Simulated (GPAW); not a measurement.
**Work function of puckered SnSe monolayer at several levels**

Aim: the work function of both faces of puckered SnSe monolayer, and its spread over functionals and bases. Where a layer proves gapped, the work function hangs on where the smearing puts the Fermi level, and the band edges take its place.

Main program and level: GPAW 26.7.0; GPAW, PAW setups; layer in a repeated cell with vacuum, relaxation of atoms and in-plane cell, in the first sound run; inputs show where later runs differ.

## 1. Starting point

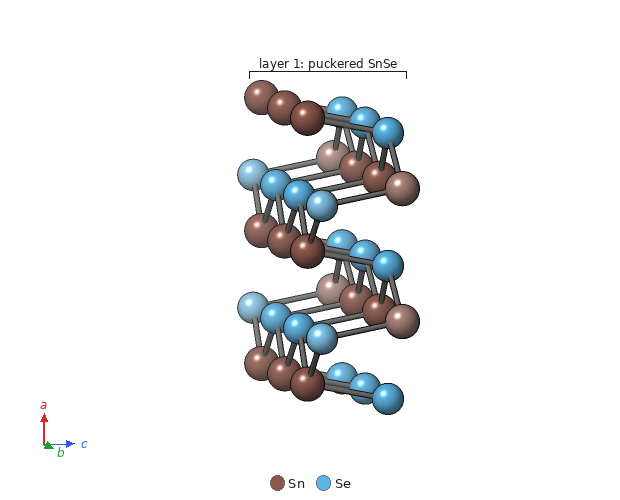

Start, viewed from the side, with the c axis across the page; tin brown, selenium blue. 2×2×1 cells are drawn. Some periodic images of atoms are drawn too.

The cell holds 4 atoms: 2 Sn and 2 Se. Its edges and angles: a = 4.400 Å, b = 4.290 Å, c = 20.794 Å, α = 90.0°, β = 90.0°, γ = 90.0°. Vacuum lies along c.

## 2. Relaxation

The atoms are relaxed first, since the surface dipole, and with it the work function, follows the positions of the outer layers.

run.py reads:

```python
import json
import numpy as np
from ase import Atoms
from ase.filters import FrechetCellFilter
from ase.optimize import BFGS
from gpaw import GPAW, PW

slab = Atoms(
    ['Sn', 'Se', 'Se', 'Sn'],
    positions=[
        [0.26400, 0.00000, 9.00000],
        [1.93600, 2.14500, 9.10000],
        [4.13600, 0.00000, 11.69360],
        [2.46400, 2.14500, 11.79360]],
    cell=[[4.4, 0.0, 0.0], [0.0, 4.29, 0.0], [0.0, 0.0, 20.7936]],
    pbc=[True, True, True])

slab.calc = GPAW(mode=PW(600), xc='PBE', kpts={'size': (6, 7, 1), 'gamma': True},
                 occupations={'name': 'fermi-dirac', 'width': 0.05}, nbands='200%',
                 convergence={'density': 1e-05}, maxiter=200,
                 symmetry={'tolerance': 1e-3}, txt='slab.txt')
result = {}
# The in-plane cell is free; stress needs a cell that repeats along all three vectors
path = []
opt = BFGS(FrechetCellFilter(slab, mask=[1, 1, 0, 0, 0, 1]), maxstep=0.2)
opt.attach(lambda: path.append((slab.get_potential_energy(), slab.positions.tolist(), slab.get_forces().tolist())))
result['relaxed'] = bool(opt.run(fmax=0.02, steps=45))
result['path'] = path
result['cell'] = slab.cell.tolist()
print('in-plane lattice', slab.cell.cellpar().round(4)[[0, 1, 5]])
energy = slab.get_potential_energy()
fermi = slab.calc.get_fermi_level()
v = slab.calc.get_electrostatic_potential().mean((0, 1)) - fermi
n = slab.calc.get_pseudo_density().mean((0, 1))
L = slab.cell[2, 2]
z = np.arange(len(v)) * L / len(v)
low, high = slab.positions[:, 2].min(), slab.positions[:, 2].max()
below, above = np.interp([low - 6.8, high + 6.8], z, v)
slopes = [np.interp(x, z, np.gradient(v, z)) for x in (low - 6.8, high + 6.8)]
eps = np.array([[slab.calc.get_eigenvalues(k, s) for k in range(len(slab.calc.get_ibz_k_points()))]
                for s in range(slab.calc.get_number_of_spins())]) - fermi
top, bottom = eps[eps < 0].max(), eps[eps > 0].min()
dipole = slab.get_dipole_moment()[2]
print(f'energy {energy:.4f} eV, Fermi level {fermi:.4f} eV, dipole {dipole:.5f} e A')
print(f'potential 6.8 A off the faces, from the Fermi level: lower {below:.4f} eV, upper {above:.4f} eV')
print(f'slope of the potential there: lower {slopes[0]:.5f}, upper {slopes[1]:.5f} eV/A')
print(f'nearest levels on the mesh: {top:.4f} and {bottom:.4f} eV')
print('magnetic moment', round(slab.get_magnetic_moment(), 3))
result.update(energy=energy, fermi=fermi, dipole=dipole, below=below, above=above, slopes=slopes, edges=[top, bottom],
              z=z.tolist(), v=v.tolist(), n=n.tolist(), positions=slab.positions.tolist(),
              forces=slab.get_forces(apply_constraint=False).tolist(), moments=slab.get_magnetic_moments().tolist())
json.dump(result, open('result.json', 'w'))
```

The run is started by

```bash
$ OMP_NUM_THREADS=1 OPENBLAS_NUM_THREADS=1 python run.py
```

What it wrote:

```text
Step          Energy          fmax
BFGS:    0      -16.487490        0.762658
BFGS:    1      -16.527992        0.642562
BFGS:    2      -16.633149        0.167683
BFGS:    3      -16.638453        0.204735
BFGS:    4      -16.640683        0.229952
BFGS:    5      -16.643939        0.230934
BFGS:    6      -16.648344        0.183718
BFGS:    7      -16.651541        0.116261
BFGS:    8      -16.653150        0.111305
BFGS:    9      -16.654159        0.099387
BFGS:   10      -16.654875        0.076825
BFGS:   11      -16.655602        0.044784
BFGS:   12      -16.656018        0.032734
BFGS:   13      -16.656144        0.029023
BFGS:   14      -16.656222        0.028812
BFGS:   15      -16.656349        0.037313
BFGS:   16      -16.656621        0.047495
BFGS:   17      -16.657079        0.052433
BFGS:   18      -16.657542        0.043556
BFGS:   19      -16.657778        0.027460
BFGS:   20      -16.657876        0.012687
in-plane lattice [ 4.4101  4.2814 90.    ]
energy -16.6579 eV, Fermi level -1.1870 eV, dipole 0.00018 e A
potential 6.8 A off the faces, from the Fermi level: lower 3.9841 eV, upper 3.9841 eV
slope of the potential there: lower -0.00000, upper 0.00001 eV/A
nearest levels on the mesh: -0.5692 and 0.5559 eV
magnetic moment 0.0
```

Run time: 40 min. Hardware: 1 thread of Arm Neoverse V2, shared host; peak memory 0.93 GiB.

Numbers from this step:

```yaml
dipole_along_the_normal: 1.78e-4 e·Å
levels_nearest_the_fermi_level_on_the_mesh: -0.5692, 0.5559 eV from the Fermi level
```

Table of electrostatic potential energy of an electron (without an applied field's), less the Fermi level, planar mean by z:

```csv
z (Å),"electrostatic potential energy of an electron (without an applied field's), less the Fermi level, planar mean (eV)"
0,3.98
1,3.98
2,3.98
3,3.98
4,3.98
5,3.98
6,3.97
7,3.81
8,1.03
9,-20.5
10,-0.210
11,-2.93
12,-16.1
13,2.34
14,3.89
15,3.98
16,3.98
17,3.98
18,3.98
19,3.98
20,3.98
```

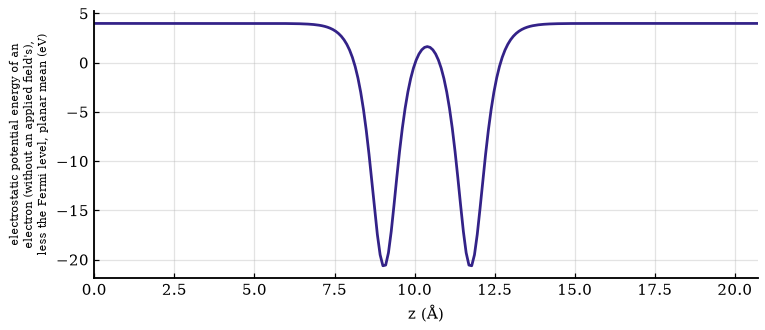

Electrostatic potential energy of an electron (without an applied field's), less the Fermi level, planar mean against z.

The pseudo valence density, planar mean by z:

```csv
z (Å),"pseudo valence density, planar mean (e/Å³)"
4,1.6e-6
6,4.6e-4
8,0.125
10,0.173
12,0.744
14,0.00439
16,1.5e-5
```

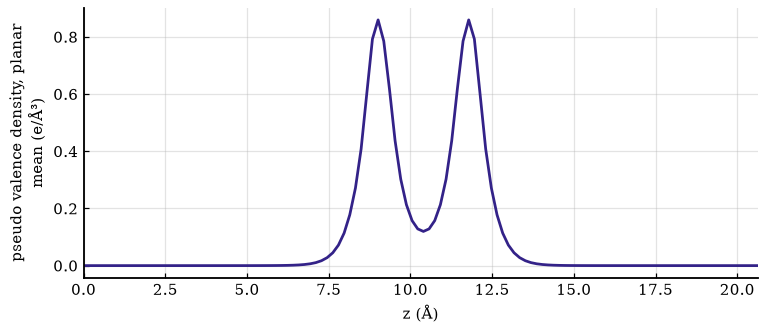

Pseudo valence density, planar mean, plotted against z.

The relaxation lowered the energy of the cell by 0.170 eV (energies extrapolated to zero smearing; the optimiser's log prints free energies). The largest force left on a free atom is 0.0075 eV/Å.

## 3. Plane waves, PBE

With the geometry fixed, the planar mean of the potential gives the vacuum level on each side.

This step: GPAW, PAW setups; slab in vacuum (GPAW 26.7.0).

The cell differs from the one that the last finished run ended in (c 20.794 → 20.745 Å).

run.py, as its differences from that of step 2:

```diff
@@ -3,4 +3,2 @@
 from ase import Atoms
-from ase.filters import FrechetCellFilter
-from ase.optimize import BFGS
 from gpaw import GPAW, PW
@@ -10,22 +8,15 @@
     positions=[
-        [0.26400, 0.00000, 9.00000],
-        [1.93600, 2.14500, 9.10000],
-        [4.13600, 0.00000, 11.69360],
-        [2.46400, 2.14500, 11.79360]],
-    cell=[[4.4, 0.0, 0.0], [0.0, 4.29, 0.0], [0.0, 0.0, 20.7936]],
-    pbc=[True, True, True])
+        [0.12237, 0.00000, 9.00000],
+        [2.08282, 2.14068, 9.03474],
+        [4.28787, 0.00000, 11.71005],
+        [2.32754, 2.14068, 11.74479]],
+    cell=[[4.41008, -0.0, 0.0], [0.0, 4.28136, 0.0], [0.0, 0.0, 20.7448]],
+    pbc=[True, True, False])
 
-slab.calc = GPAW(mode=PW(600), xc='PBE', kpts={'size': (6, 7, 1), 'gamma': True},
+slab.calc = GPAW(mode=PW(400), xc='PBE', kpts={'size': (6, 7, 1), 'gamma': True},
                  occupations={'name': 'fermi-dirac', 'width': 0.05}, nbands='200%',
                  convergence={'density': 1e-05}, maxiter=200,
+                 poissonsolver={'dipolelayer': 'xy'},
                  symmetry={'tolerance': 1e-3}, txt='slab.txt')
 result = {}
-# The in-plane cell is free; stress needs a cell that repeats along all three vectors
-path = []
-opt = BFGS(FrechetCellFilter(slab, mask=[1, 1, 0, 0, 0, 1]), maxstep=0.2)
-opt.attach(lambda: path.append((slab.get_potential_energy(), slab.positions.tolist(), slab.get_forces().tolist())))
-result['relaxed'] = bool(opt.run(fmax=0.02, steps=45))
-result['path'] = path
-result['cell'] = slab.cell.tolist()
-print('in-plane lattice', slab.cell.cellpar().round(4)[[0, 1, 5]])
 energy = slab.get_potential_energy()
```

What it wrote:

```text
energy -16.3958 eV, Fermi level -1.1799 eV, dipole 0.00017 e A
potential 6.8 A off the faces, from the Fermi level: lower 3.9839 eV, upper 3.9839 eV
slope of the potential there: lower -0.00005, upper 0.00005 eV/A
nearest levels on the mesh: -0.5708 and 0.5574 eV
magnetic moment 0.0
```

It took 67 s on 1 thread; peak memory 0.29 GiB.

Numbers from this step:

* dipole along the normal: 1.71e-4 e·Å
* levels nearest the Fermi level on the mesh: -0.5708, 0.5574 eV from the Fermi level
* upper work function: 3.984 eV
* lower work function: 3.984 eV
* upper ionisation energy: 4.555 eV

Table of electrostatic potential energy of an electron (without an applied field's), less the Fermi level, planar mean by z:

```csv
z (Å),"electrostatic potential energy of an electron (without an applied field's), less the Fermi level, planar mean (eV)"
0,3.98
1,3.98
2,3.98
3,3.98
4,3.98
5,3.98
6,3.97
7,3.80
8,0.836
9,-20.5
10,0.00321
11,-3.39
12,-15.4
13,2.43
14,3.89
15,3.98
16,3.98
17,3.98
18,3.98
19,3.98
20,3.98
```

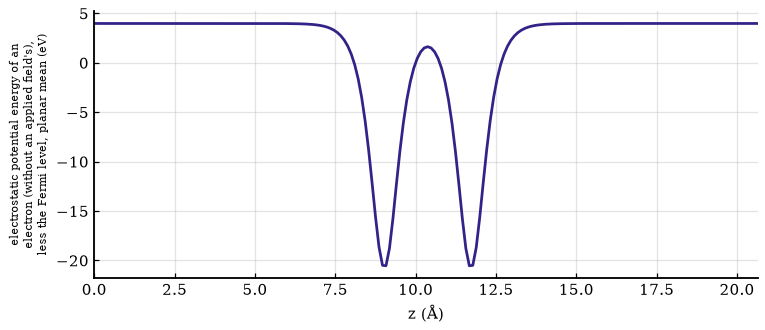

Electrostatic potential energy of an electron (without an applied field's), less the Fermi level, planar mean, plotted against z.

Pseudo valence density, planar mean against z:

```csv
z (Å),"pseudo valence density, planar mean (e/Å³)"
5,2.8e-5
6,4.9e-4
7,0.00870
8,0.131
9,0.832
10,0.168
11,0.266
12,0.709
13,0.0678
14,0.00415
15,2.4e-4
16,1.4e-5
```

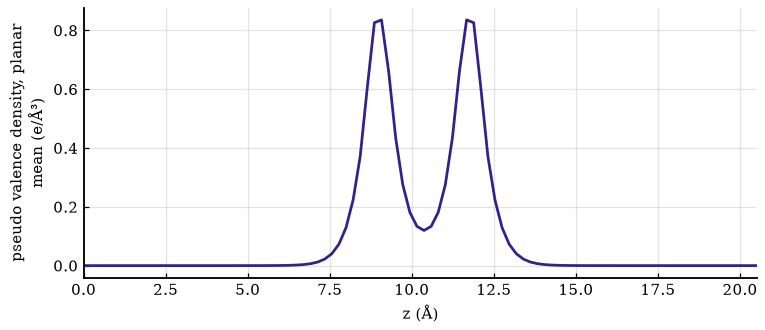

Pseudo valence density, planar mean, plotted against z.

The layer is gapped, so the Fermi level lies somewhere inside the gap, set by smearing and numerics, and these work functions are no property of the material; the band edges below the vacuum level are. The potential is flat to 5.3e-5 eV/Å where it is read, so the vacuum is wide enough.

## 4. OptPBE vdW: xc = "optPBE-vdW"

The same geometry under optPBE-vdW, to see how far the functional moves the levels against the vacuum (the van der Waals functionals take revPBE setups).

run.py, as its differences from that of step 3:

```diff
@@ -15,3 +15,3 @@
 
-slab.calc = GPAW(mode=PW(400), xc='PBE', kpts={'size': (6, 7, 1), 'gamma': True},
+slab.calc = GPAW(mode=PW(400), xc='optPBE-vdW', kpts={'size': (6, 7, 1), 'gamma': True},
                  occupations={'name': 'fermi-dirac', 'width': 0.05}, nbands='200%',
```

What it wrote:

```text
energy -70.3785 eV, Fermi level -1.2707 eV, dipole 0.00018 e A
potential 6.8 A off the faces, from the Fermi level: lower 4.1207 eV, upper 4.1206 eV
slope of the potential there: lower -0.00006, upper 0.00006 eV/A
nearest levels on the mesh: -0.6080 and 0.5926 eV
magnetic moment 0.0
```

Wall time 78 s (1 thread); peak memory 0.49 GiB.

This step gave:

| Property | Result |
| --- | --- |
| dipole along the normal | 1.83e-4 e·Å |
| levels nearest the Fermi level on the mesh | -0.6080, 0.5926 eV from the Fermi level |
| upper work function | 4.121 eV |
| lower work function | 4.121 eV |
| upper ionisation energy | 4.729 eV |

Table of electrostatic potential energy of an electron (without an applied field's), less the Fermi level, planar mean by z:

```csv
z (Å),"electrostatic potential energy of an electron (without an applied field's), less the Fermi level, planar mean (eV)"
0,4.12
2,4.12
4,4.12
6,4.11
8,0.852
10,-0.0779
12,-15.4
14,4.01
16,4.12
18,4.12
20,4.12
```

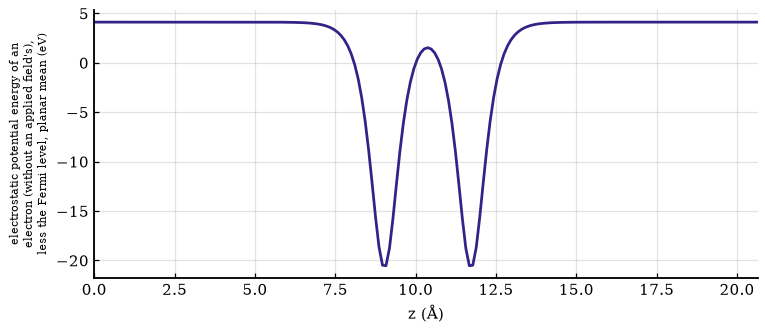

Electrostatic potential energy of an electron (without an applied field's), less the Fermi level, planar mean against z.

The pseudo valence density, planar mean by z:

```csv
z (Å),"pseudo valence density, planar mean (e/Å³)"
4,2.7e-6
6,6.1e-4
8,0.131
10,0.167
12,0.709
14,0.00449
16,2.0e-5
```

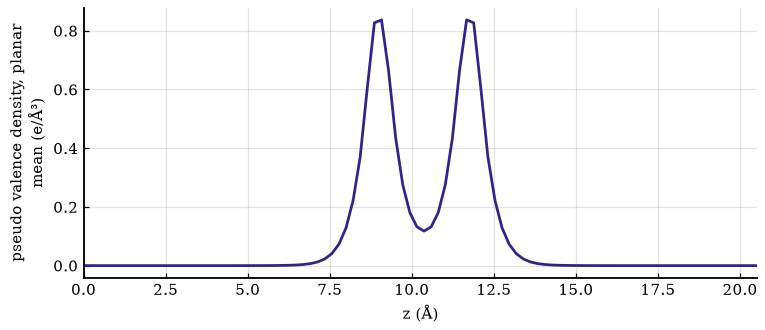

Pseudo valence density, planar mean against z.

Force by atom:

```csv
atom,x (eV/Å),y (eV/Å),z (eV/Å),size
Sn1,-0.048,0.000,-0.226,0.231
Se2,0.048,0.000,-0.107,0.118
Se3,0.048,0.000,0.107,0.118
Sn4,-0.049,0.000,0.227,0.232
```

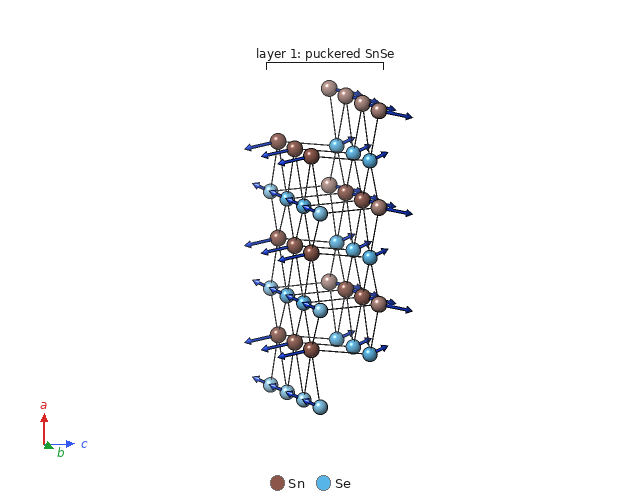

Force as arrows, the longest 0.232 eV/Å. 2×2×1 cells are drawn. Some periodic images of atoms are drawn too.

The highest filled level lies 0.608 eV under the Fermi level, so the ionisation energy from the upper face is 4.121 + 0.608 = 4.729 eV, against 4.555 eV in the base run.

## 5. Self-consistent run: xc = "LDA"

The same geometry under LDA, to see how far the functional moves the levels against the vacuum.

run.py, as its differences from that of step 4:

```diff
@@ -15,3 +15,3 @@
 
-slab.calc = GPAW(mode=PW(400), xc='optPBE-vdW', kpts={'size': (6, 7, 1), 'gamma': True},
+slab.calc = GPAW(mode=PW(400), xc='LDA', kpts={'size': (6, 7, 1), 'gamma': True},
                  occupations={'name': 'fermi-dirac', 'width': 0.05}, nbands='200%',
```

What it wrote:

```text
energy -18.5632 eV, Fermi level -1.5182 eV, dipole 0.00017 e A
potential 6.8 A off the faces, from the Fermi level: lower 4.3083 eV, upper 4.3084 eV
slope of the potential there: lower -0.00006, upper 0.00006 eV/A
nearest levels on the mesh: -0.5352 and 0.5232 eV
magnetic moment 0.0
```

The job ended after 69 s (1 thread; peak memory 0.29 GiB).

Numbers from this step:

```
dipole along the normal                    : 1.74e-4 e·Å
levels nearest the Fermi level on the mesh : -0.5352, 0.5232 eV from the Fermi level
upper work function                        : 4.308 eV
lower work function                        : 4.308 eV
upper ionisation energy                    : 4.844 eV
```

The highest filled level lies 0.535 eV under the Fermi level, so the ionisation energy from the upper face is 4.308 + 0.535 = 4.844 eV, against 4.555 eV in the base run.

## 6. Self-consistent run: xc = "revPBE"

The same geometry under revPBE, to see how far the functional moves the levels against the vacuum.

run.py, as its differences from that of step 5:

```diff
@@ -15,3 +15,3 @@
 
-slab.calc = GPAW(mode=PW(400), xc='LDA', kpts={'size': (6, 7, 1), 'gamma': True},
+slab.calc = GPAW(mode=PW(400), xc='revPBE', kpts={'size': (6, 7, 1), 'gamma': True},
                  occupations={'name': 'fermi-dirac', 'width': 0.05}, nbands='200%',
```

What it wrote:

```text
energy -15.3673 eV, Fermi level -1.0620 eV, dipole 0.00017 e A
potential 6.8 A off the faces, from the Fermi level: lower 3.8610 eV, upper 3.8610 eV
slope of the potential there: lower -0.00005, upper 0.00005 eV/A
nearest levels on the mesh: -0.5916 and 0.5772 eV
magnetic moment 0.0
```

Wall time 67 s (1 thread); peak memory 0.29 GiB.

Numbers from this step:

* dipole along the normal: 1.72e-4 e·Å
* levels nearest the Fermi level on the mesh: -0.5916, 0.5772 eV from the Fermi level
* upper work function: 3.861 eV
* lower work function: 3.861 eV
* upper ionisation energy: 4.453 eV

The highest filled level lies 0.592 eV under the Fermi level, so the ionisation energy from the upper face is 3.861 + 0.592 = 4.453 eV, against 4.555 eV in the base run.

## 7. Self-consistent run: xc = "RPBE"

The same geometry under RPBE, to see how far the functional moves the levels against the vacuum.

run.py, as its differences from that of step 6:

```diff
@@ -15,3 +15,3 @@
 
-slab.calc = GPAW(mode=PW(400), xc='revPBE', kpts={'size': (6, 7, 1), 'gamma': True},
+slab.calc = GPAW(mode=PW(400), xc='RPBE', kpts={'size': (6, 7, 1), 'gamma': True},
                  occupations={'name': 'fermi-dirac', 'width': 0.05}, nbands='200%',
```

What it wrote:

```text
energy -15.2187 eV, Fermi level -1.0402 eV, dipole 0.00017 e A
potential 6.8 A off the faces, from the Fermi level: lower 3.8466 eV, upper 3.8466 eV
slope of the potential there: lower -0.00005, upper 0.00005 eV/A
nearest levels on the mesh: -0.5979 and 0.5832 eV
magnetic moment 0.0
```

Run time: 67 s. Hardware: 1 thread; peak memory 0.29 GiB.

Numbers from this step:

| Item | Value |
| --- | --- |
| dipole along the normal | 1.70e-4 e·Å |
| levels nearest the Fermi level on the mesh | -0.5979, 0.5832 eV from the Fermi level |
| upper work function | 3.847 eV |
| lower work function | 3.847 eV |
| upper ionisation energy | 4.445 eV |

Electrostatic potential energy of an electron (without an applied field's), less the Fermi level, planar mean against z:

```csv
z (Å),"electrostatic potential energy of an electron (without an applied field's), less the Fermi level, planar mean (eV)"
0,3.85
2,3.85
4,3.85
6,3.83
8,0.700
10,-0.152
12,-15.5
14,3.75
16,3.85
18,3.85
20,3.85
```

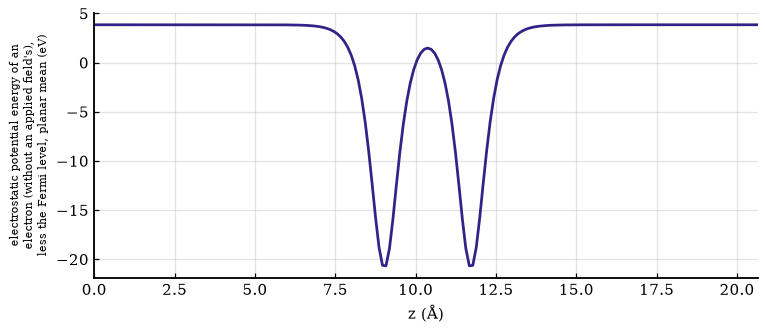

Electrostatic potential energy of an electron (without an applied field's), less the Fermi level, planar mean against z.

The highest filled level lies 0.598 eV under the Fermi level, so the ionisation energy from the upper face is 3.847 + 0.598 = 4.445 eV, against 4.555 eV in the base run.

(Part 1 of 2 ends here.)

[Logs are printed without paths, hosts, clocks, repeated set-up lines and the standing remarks that a program may print on its own settings, such as how far it seeks lower states.]

[Hosts, paths, dates, database ids (printed as entryN), source tags and the programs' standing remarks are cut or masked in the printed files.]
